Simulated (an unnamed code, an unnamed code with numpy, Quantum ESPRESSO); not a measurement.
# Quantum ESPRESSO and the unnamed code on the carriers of GeCl2 (invented, CdI2 type), part 4 of 4

How far can the band-edge numbers of GeCl2 (invented, CdI2 type) be trusted? Compute them twice, with different programs.

Quantum ESPRESSO 7.5 and the unnamed code; DFT PBEsol, scalar-relativistic, plane waves, GBRV ultrasoft pseudopotentials (the session's first sound run).

So far, bulk modulus (GPa): step 6 (deformation potentials, Quantum ESPRESSO) 4.1.

## (8) Modes, infrared intensities and the static constant, Quantum ESPRESSO

The dynamical matrix is diagonalised with the sum rule, and the modes' dipoles give the ionic part of the static constant.

dynmat.in reads:

```
&INPUT
  fildyn = 'g.dyn'
  asr    = 'simple'
  fileig = 'dynmat.eig'
  lperm  = .true.
/
```

On the command line:

```bash
$ dynmat.x -in dynmat.in > dynmat.out
```

Numbers of over 12 decimals in the logs are rounded to 6 here.

The program printed:

```text
[banner, memory and clock lines left out]
Program DYNMAT v.7.5

     Reading Dynamical Matrix from file g.dyn
     ...Force constants read
     ...epsilon and Z* read
     A direction for q was not specified:TO-LO splitting will be absent

     Polarizability (A^3 units)
     multiply by 0.459970 for Clausius-Mossotti correction
        26.880277   -0.000000    0.000000
         0.000000   26.880277    0.000000
         0.000000    0.000000   13.603569

     IR activities are in (D/A)^2/amu units

# mode   [cm-1]    [THz]      IR
    1     -0.00   -0.0000    0.0000
    2     -0.00   -0.0000    0.0000
    3     -0.00   -0.0000    0.0000
    4     53.17    1.5939   11.6396
    5     53.17    1.5939   11.6396
    6    159.42    4.7794    0.0000
    7    159.42    4.7794    0.0000
    8    197.65    5.9254    0.0000
    9    238.30    7.1442    1.2134

Electronic dielectric permittivity tensor (relative, adimensional)
         5.216343   -0.000000    0.000000
         0.000000    5.216343    0.000000
         0.000000    0.000000    3.133807

 ... with zone-center polar mode contributions
       114.837018   -0.000000    0.000000
        -0.000000  114.837018   -0.000000
         0.000000   -0.000000    3.702625

0     0.000000   0.000000   )
 (  0.000000   0.000000     0.000000   0.000000    -0.707107   0.000000   )
 ( -0.000000   0.000000    -0.000000   0.000000     0.707107   0.000000   )
     freq (    9) =       7.144179 [THz] =     238.304153 [cm-1]
 ( -0.000000   0.000000    -0.000000   0.000000    -0.568072   0.000000   )
 ( -0.000000   0.000000     0.000000   0.000000     0.581934   0.000000   )
 (  0.000000   0.000000     0.000000   0.000000     0.581934   0.000000   )
 **************************************************************************
```

Unit eigenvectors of the mass-weighted matrix after the sum rule; no LO-TO term. Modes at Γ, with each element's share of the kinetic energy:

```csv
mode,frequency (cm⁻¹),symmetry,Ge %,Cl %
1,0.0,E_u L_3' I,51,49
2,0.0,E_u L_3' I,51,49
3,0.0,A_2u L_2' I,51,49
4,53.2,E_u L_3' I,49,51
5,53.2,E_u L_3' I,49,51
6,159.4,E_g L_3 R,0,100
7,159.4,E_g L_3 R,0,100
8,197.6,A_1g L_1 R,0,100
9,238.3,A_2u L_2' I,49,51
```

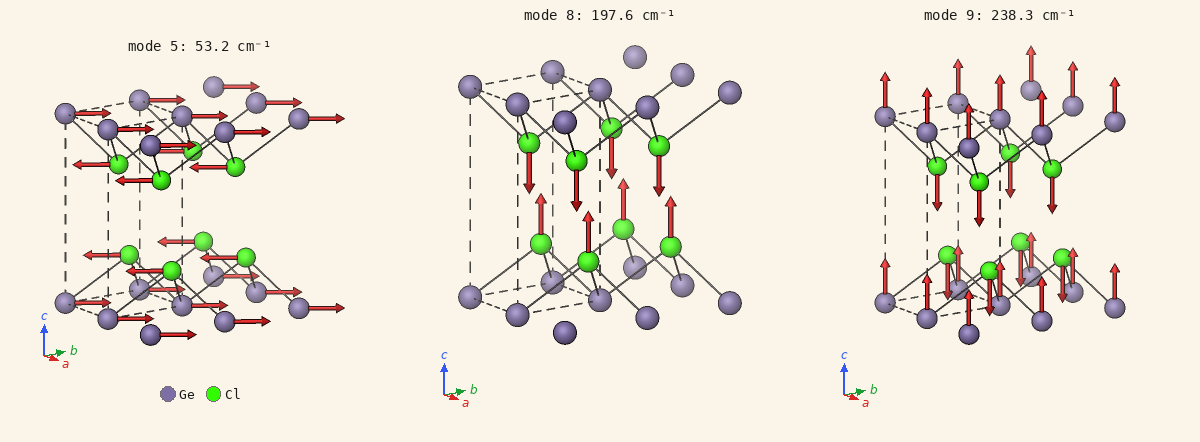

Displacement patterns of modes 5, 8 and 9 at Γ; arrows are exaggerated. Bonds to atoms that aren't drawn are left out. 2×2×1 cells are drawn. Some periodic images of atoms are drawn too.

Each mode apart, no LO-TO term. Infrared lines, with heights relative to the strongest:

```csv
position (cm⁻¹),lines merged,label,"IR intensity, relative"
53,2,E_u L_3' I,100
159,2,E_g L_3 R,0.0
198,1,A_1g L_1 R,0.0
238,1,A_2u L_2' I,5.2
```

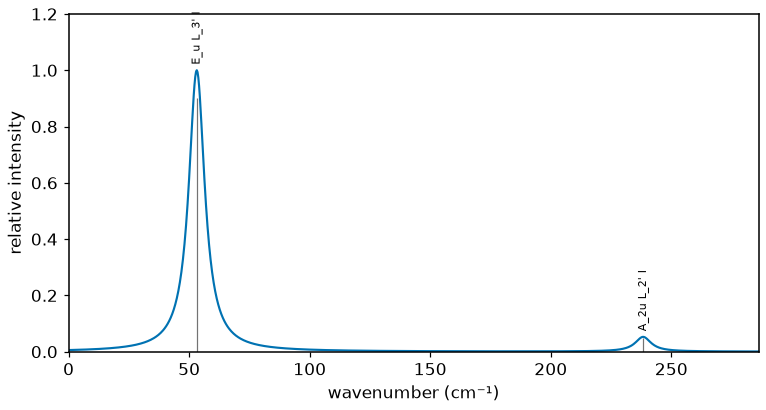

The infrared spectrum, broadened with Lorentzians of width 8 cm⁻¹; bars mark the lines.

ε₀ (ions relaxed, fixed cell):

```
114.8   0.0   0.0
  0.0 114.8   0.0
  0.0   0.0   3.7
```

## (9) Bands over the whole zone, the unnamed code

This step: DFT PBEsol, scalar-relativistic, plane waves, PAW; PAW set soft_1 (unnamed code).

input.yaml reads:

```yaml
crystal:
  lattice:
    - [3.8513536758, 0.0, 0.0]
    - [-1.9256768379, 3.3353701222, 0.0]
    - [0.0, 0.0, 6.236632778]
  atoms:
    - { symbol: Ge, position: [0.0, 0.0, 0.0] }
    - { symbol: Cl, position: [0.3333333333, 0.6666666667, 0.235336229] }
    - { symbol: Cl, position: [0.6666666667, 0.3333333333, 0.764663771] }
kpoints:
  mp_grid: { grid: [9, 9, 4] }
  band_path:
    path:
      - [[0.0, 0.0, 0.0], [0.5, 0.0, 0.0], [0.33333333, 0.33333333, 0.0], [0.0, 0.0, 0.0], [0.0, 0.0, 0.5], [0.5, 0.0, 0.5], [0.33333333, 0.33333333, 0.5], [0.0, 0.0, 0.5]]
      - [[0.5, 0.0, 0.5], [0.5, 0.0, 0.0]]
      - [[0.33333333, 0.33333333, 0.5], [0.33333333, 0.33333333, 0.0]]
    npoints: 8
hamiltonian:
  xc: pbesol
  pseudopotentials: { kind: paw, paw: { folder: soft_1 }, xc_functional: pbe }
scf:
  occupations: { method: gaussian, width: 0.01 }
  n_extra_bands: 9
output:
  eigenvalues: true
  boltztrap: { nscf_kmesh: [18, 18, 8] }
checkpoint:
  read: start.run
  write: ck
  compress: false
  write_wavefunctions: false
  write_every: 100000
```

On the command line:

```bash
$ dft run input.yaml --threads 4 --pin off --max-ram 9216MiB --backend cpu --events-out ev --progress --plain --runs-dir out
```

The program printed:

```text
Warning: checkpoint.read: basis.xc_grid differs: saved 2, current 1 (points along each axis for each point of the dense box; where the key is left out runs that use forces, runs that use the stress, dielectric runs by a finite field, finite-displacement phonons, runs of phonons.displacement_patterns under a GGA or a meta-GGA, phonons by method: dfpt, dielectric runs by the response, runs on support functions, runs on [...]
[...]
--- Band table (eV; the first three rows and the last of 43) ---
  k-point 0: bands = [... 10 lower, 0.8431, 0.8431, 1.1966, 1.7708, 5.3337, 6.7908, 6.7908, 10.4337, ... 5 higher]
  k-point 1: bands = [... 10 lower, 0.7757, 0.8738, 0.8738, 2.2051, 5.2649, 6.7533, 6.7533, 10.7532, ... 5 higher]
  k-point 2: bands = [... 10 lower, 0.7610, 0.8936, 0.8936, 2.4692, 5.1925, 6.7167, 6.7167, 11.3514, ... 5 higher]
  k-point 42: bands = [... 10 lower, -0.7705, 0.9535, 0.9535, 2.8514, 7.1089, 7.1089, 7.7955, 11.7322, ... 5 higher]
[key lines of the parts left out:]
SCF converged after 3 iterations
Free energy (F): -6377.376054 eV
Fermi energy:    4.021928 eV
```

It took 4.7 s on 4 threads; peak memory 0.46 GiB; 18 s of CPU time.

Numbers from this step:

```yaml
free_energy: -6377.3761 eV
energy_per_atom: -2125.7920 eV
volume_per_atom: 26.70 Å³/atom
gap_on_the_ground_state_mesh: 2.341 eV
direct_gap_on_the_ground_state_mesh: 2.723 eV
```

Electronic bands along the path, in eV, zero at the Fermi level of the run; v1 is the highest filled band, c1 the lowest empty one:

```csv
point,v4,v3,v2,v1,c1,c2,c3,c4
Γ,-3.18,-3.18,-2.83,-2.25,1.31,2.77,2.77,6.41
M,-4.28,-3.26,-3.10,-1.79,2.19,3.45,4.07,5.29
K,-4.63,-3.45,-3.45,-1.42,3.56,3.56,3.85,6.63
Γ,-3.18,-3.18,-2.83,-2.25,1.31,2.77,2.77,6.41
A,-3.26,-3.13,-3.13,-1.55,1.17,2.69,2.69,7.33
L,-3.93,-3.22,-3.20,-1.90,2.36,3.61,3.63,5.72
H,-4.79,-3.07,-3.07,-1.17,3.09,3.09,3.77,7.71
A,-3.26,-3.13,-3.13,-1.55,1.17,2.69,2.69,7.33
jump to L,-3.93,-3.22,-3.20,-1.90,2.36,3.61,3.63,5.72
M,-4.28,-3.26,-3.10,-1.79,2.19,3.45,4.07,5.29
jump to H,-4.79,-3.07,-3.07,-1.17,3.09,3.09,3.77,7.71
K,-4.63,-3.45,-3.45,-1.42,3.56,3.56,3.85,6.63
```

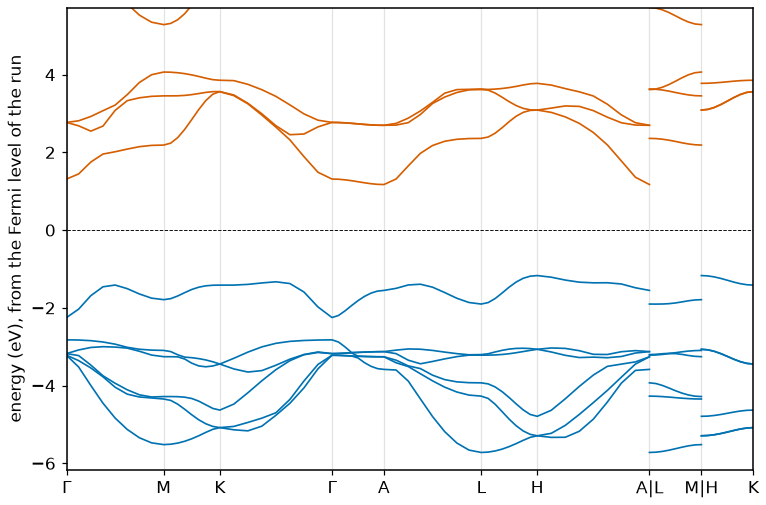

Electronic bands along the path; lines of filled and empty bands in two colours.

The path shows an indirect gap of 2.34 eV (valence top at H, conduction bottom at A). The least direct gap is 2.72 eV.

## (10) Effective masses, the unnamed code

input.yaml, the sections that differ from step 9:

```yaml
kpoints:
  mp_grid: { grid: [9, 9, 4] }
output:
  eigenvalues: true
  eigenstates:
    kpoints:
      - [0.0, 0.0, -0.5]
      - [0.004903696, -0.002451848, -0.5]
      - [0.0, 0.004246725, -0.5]
      - [0.0, 0.0, -0.492059273]
      - [0.003467437, 0.00126917, -0.5]
      - [0.003467437, -0.004736606, -0.5]
      - [0.003467437, -0.001733718, -0.494385058]
      - [0.003467437, -0.001733718, -0.505614942]
      [... 151 more points cut here ...]
# crystal, hamiltonian, scf, checkpoint: as in step 9
```

The program printed:

```text
[...]
Crystal: 3 atoms, lattice volume = 80.114 Å³
Basis set: ecut = 420 eV, 1557 PW (Γ)
Bands: 23, of which v1, the nominal top of the filled ones, is band 14 counted from 1 (13 counted from 0)
Symmetry: 12 space group operations
[...]
k-points: 43 of 324
[...]
--- Band table (eV; the first three rows and the last of 43) ---
  k-point 0: bands = [... 10 lower, 0.8431, 0.8431, 1.1966, 1.7708, 5.3337, 6.7908, 6.7908, 10.4337, ... 5 higher]
  k-point 1: bands = [... 10 lower, 0.7757, 0.8738, 0.8738, 2.2051, 5.2649, 6.7533, 6.7533, 10.7532, ... 5 higher]
  k-point 2: bands = [... 10 lower, 0.7610, 0.8936, 0.8936, 2.4692, 5.1925, 6.7167, 6.7167, 11.3514, ... 5 higher]
  k-point 42: bands = [... 10 lower, -0.7705, 0.9535, 0.9535, 2.8514, 7.1089, 7.1089, 7.7955, 11.7322, ... 5 higher]
[key lines of the parts left out:]
SCF converged after 3 iterations
Free energy (F): -6377.376054 eV
Fermi energy:    4.021928 eV
```

Wall time 3 s (4 threads); peak memory 0.39 GiB.

This step gave:

```
gap                             : 2.341 eV
least direct gap at the extrema : 2.723 eV
```

Principal masses from central differences at 0.008 and 0.03 1/Å; none where several bands meet, where no mass tensor could be fitted or where the gap at the point is too small for a parabola; further search points (duplicates, points on the flank of a listed extremum, points without a mass tensor) are left out. Band extrema:

```csv
band,point,k1,k2,k3,valleys in the zone,degeneracy,E - E_VBM (eV),direct gap there (eV),m1 (m_e),m2 (m_e),m3 (m_e),DOS mass of one valley (m_e),conductivity mass (m_e),non-parabolicity (1/eV)
conduction,A,0,0,-0.5,1,1,2.341,2.723,0.347,0.347,2.63,0.681,0.488,-
valence,H,0.3333,0.3333,-0.5,2,1,0,4.258,1.22,1.22,1.64,1.35,1.33,-
```

Cartesian directions of the cell. Directional masses, by row:

```csv
band,point,branch from the edge,offset from the edge (eV),m along 100 (m_e),m along 010 (m_e),m along 001 (m_e),m along 110 (m_e),m along 101 (m_e),m along 011 (m_e),m along 111 (m_e)
conduction,A,1,0,0.347,0.347,2.64,0.347,0.612,0.613,0.488
valence,H,1,0,1.22,1.22,1.63,1.22,1.4,1.4,1.33
```

The refined gap is 2.341 eV, within a few meV of the value on the ground-state mesh.

## (11) Transport from the interpolated bands, the unnamed code

This step: DFT PBEsol, scalar-relativistic, plane waves, PAW; PAW set soft_1 (unnamed code with numpy post-processing).

Numbers from this step:

```
hole density-of-states mass at 300 K : 2.47 m_e, all valleys
gap used                             : 2.341 eV
```

Mean of the diagonal. The Seebeck coefficient by n-type doping:

```csv
n-type doping (cm^-3),300 K (μV/K),600 K (μV/K),900 K (μV/K)
1.0e17,-647,-737,-784
1.0e18,-449,-538,-586
3.0e18,-356,-444,-491
1.0e19,-256,-342,-388
3.0e19,-171,-250,-294
1.0e20,-93.6,-155,-195
3.0e20,-40.5,-78.9,-112
1.0e21,-13.9,-32.5,-64.5
```

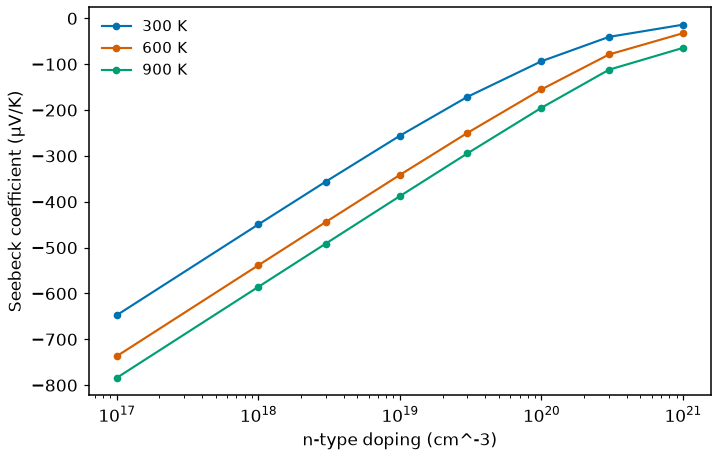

Seebeck coefficient, plotted against n-type doping.

Mean of the diagonal. The Seebeck coefficient by p-type doping:

```csv
p-type doping (cm^-3),300 K (μV/K),600 K (μV/K),900 K (μV/K)
1.0e17,825,984,1039
1.0e18,627,785,841
3.0e18,533,691,746
1.0e19,430,587,642
3.0e19,338,493,548
1.0e20,245,392,445
3.0e20,177,304,352
1.0e21,136,216,252
```

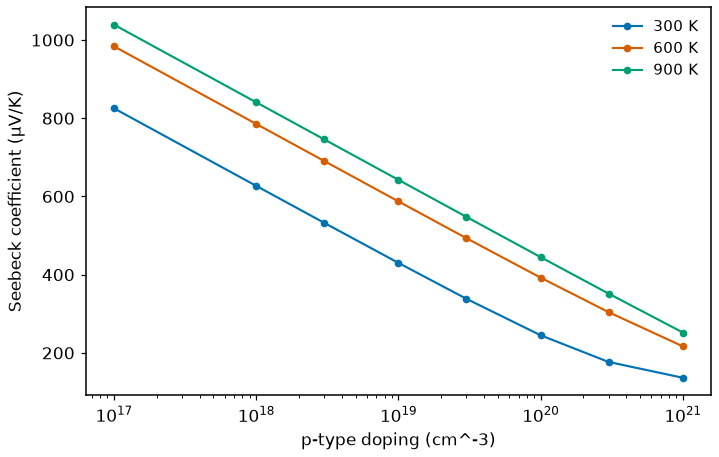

Seebeck coefficient, plotted against p-type doping.

Settings: bands on 18×18×8 points, 1514 star functions (5 a point), sums on 90×90×50; no shift of the gap.

The thermal density-of-states mass of electrons, 0.72 mₑ, agrees with 0.68 mₑ from the curvature and the valley count.

## (12) Deformation potentials, the unnamed code

Numbers from this step:

- conduction volume potential: -1.628 eV, from the deepest semicore band
- valence volume potential: 0.238 eV, from the deepest semicore band
- longitudinal constants: 42.2, 42.2, 4.4 GPa, along x, y and z of the run's Cartesian frame, ions relaxed
- effective acoustic potentials: 1.92, 1.05 eV, electrons and holes, as the scattering model takes them: the volume part, with a shear part where a uniaxial potential or b and d were obtained; below cubic symmetry the r.m.s. over the strain directions that were run, each counted once
- bulk modulus: 4.2 GPa
- volume deformation potential of the gap: -1.865 eV, dE_gap/dlnV
- pressure coefficient of the gap: -257.7 meV/GPa

Central differences at +-0.005; hydro per unit volume strain; mean over a degenerate set; potential at the nuclei: smooth potential under a Gaussian of 0.2 Å, mean over atoms; neither reference gives absolute potentials. Deformation, by row:

```csv
strain,band,point,kx (Å⁻¹),ky (Å⁻¹),kz (Å⁻¹),"dE/d(strain), from the electrostatic potential at the nuclei (eV)",the same from the deepest semicore band (eV),lowest branch less the mean (eV),highest branch less the mean (eV)
hydro,conduction,A,0,0,-0.504,-2.673,-1.628,-,-
hydro,valence,H,-1.088,0,-0.504,-0.808,0.238,-,-
xx,conduction,A,0,0,-0.504,-4.149,-2.681,-,-
xx,valence,H,-1.088,0,-0.504,-0.513,0.955,-,-
zz,conduction,A,0,0,-0.504,0.257,0.408,-,-
zz,valence,H,-1.088,0,-0.504,-1.289,-1.137,-,-
```

One per cent more volume, by uniform scaling, moves the gap of 2.34 eV by -19 meV.

## (13) Zone-centre phonons and dielectric response, the unnamed code

Phonons follow from the second derivative of the energy, found here by linear response.

This step: DFT PBEsol, scalar-relativistic, plane waves, PAW; PAW set soft_1 (unnamed code).

input.yaml, the sections that differ from step 10:

```yaml
scf:
  occupations: { method: fixed }
output:
  eigenvalues: true
phonons:
  method: dfpt
  dielectric: true
  rigid_motions: translations
# crystal, kpoints, hamiltonian: as in step 10
# checkpoint: removed
```

The program printed:

```text
[...]
Crystal: 3 atoms, lattice volume = 80.114 Å³
Basis set: ecut = 420 eV, 1557 PW (Γ), exchange–correlation on 54×54×90 points (8 copies of the dense FFT grid, shifted against one another)
Bands: 18, of which v1, the nominal top of the filled ones, is band 14 counted from 1 (13 counted from 0)
Symmetry: 12 space group operations
k-points: 95 of 324 (irreducible under 2 space group operations, time reversal used)
[...]
optical modes at Γ + LO–TO along q̂ = [1.0000, 0.0000, 0.0000]:
      ω (cm⁻¹)  modes    IR ((D/Å)²/amu)
[...]
optical modes at Γ + LO–TO along q̂ = [0.0000, 1.0000, 0.0000]:
      ω (cm⁻¹)  modes    IR ((D/Å)²/amu)
[...]
optical modes at Γ + LO–TO along q̂ = [0.0000, 0.0000, 1.0000]:
      ω (cm⁻¹)  modes    IR ((D/Å)²/amu)
         52.30      2            23.1888
        159.34      2             0.0000
        197.61      1             0.0000
        258.81      1             1.2047
[key lines of the parts left out:]
SCF converged after 11 iterations
Free energy (F): -6377.376035 eV
Fermi energy:    2.851376 eV
```

Wall time 27 s (4 threads); peak memory 0.78 GiB; 1.7 min of CPU time.

This step gave:

```yaml
free_energy: -6377.3760 eV
vbm_k: 0.3333, 0.3333, -0.5
cbm_k: 0, 0, -0.5
point_group: -3m
```

ε∞:

```
5.21 0.00 0.00
0.00 5.21 0.00
0.00 0.00 3.13
```

ε₀ (ions relaxed, fixed cell):

```
118.1   0.0   0.0
  0.0 118.1   0.0
  0.0   0.0   3.7
```

Born charge (rows field, columns displacement) (e), principal values of the symmetric part by kind of site:

```csv
atom,atoms with these values,low,middle,high,mean
Ge1,1,1.37,4.25,4.25,3.29
Cl2,2,-2.12,-2.12,-0.68,-1.64
```

In full for Cl2:

```
-2.12  0.00  0.00
 0.00 -2.12  0.00
 0.00  0.00 -0.68
```

The ions raise the dielectric constant from 4.52 to 79.9, as means over the axes. At Γ itself the modes leave out the LO-TO term; with it the longitudinal polar modes lie above their transverse partners.

## (14) Summary of results

```yaml
gap: 2.34 (Quantum ESPRESSO), 2.34 (unnamed code) eV
electron_conductivity_mass: 0.486 (Quantum ESPRESSO), 0.488 (unnamed code) mₑ
seebeck_n_type_1e19_cm_minus3_300_k: -256 (Quantum ESPRESSO), -256 (unnamed code) µV/K
seebeck_p_type_1e19_cm_minus3_300_k: 430 (Quantum ESPRESSO), 430 (unnamed code) µV/K
volume_deformation_potential_of_the_gap: -1.86 (Quantum ESPRESSO), -1.86 (unnamed code) eV
pressure_coefficient_of_the_gap: -262 (Quantum ESPRESSO), -258 (unnamed code) meV/GPa
bulk_modulus: 4.1 (Quantum ESPRESSO), 4.2 (unnamed code) GPa
eps_infinity: 4.52 (Quantum ESPRESSO), 4.52 (unnamed code)
static_dielectric_constant: 77.8 (Quantum ESPRESSO), 79.9 (unnamed code)
```

**Reading.** The gaps differ by 1 meV. Among the quantities of the table that exceed 0.2 in their units, and the masses, the largest relative difference is in the static dielectric constant (2.6 %), and the median over these 9 is 0.0 %. The programs use different potentials, which explains part of the differences. Potentials of a single edge depend on each program's reference level, so only differences of edges are ranked here. The runs shown took CPU time: 2.2 min in the unnamed code, on shared hosts. The structure was relaxed in Quantum ESPRESSO beforehand. The strained runs behind the potentials are not shown. Semilocal functionals usually give gaps that are too small, and light masses that are too light along with them. Spin–orbit coupling is left out, which can shift and split bands of the heavier elements. The structure was built on a prototype and is not known to exist; its stability against other structures was not tested. The PAW files were made for PBE, whichever functional acts on the valence electrons. Below cubic symmetry pressure strains the axes unequally, so the pressure coefficient is built from the potentials along the axes and differs from −a/B.

[Launcher and loader lines and one remark on files are left out of these logs.]

[Logs are printed without paths, hosts, clocks, repeated set-up lines and the standing remarks that a program may print on its own settings, such as how far it seeks lower states.]

[Hosts, paths, dates, database ids (printed as entryN), source tags and the programs' standing remarks are cut or masked in the printed files.]
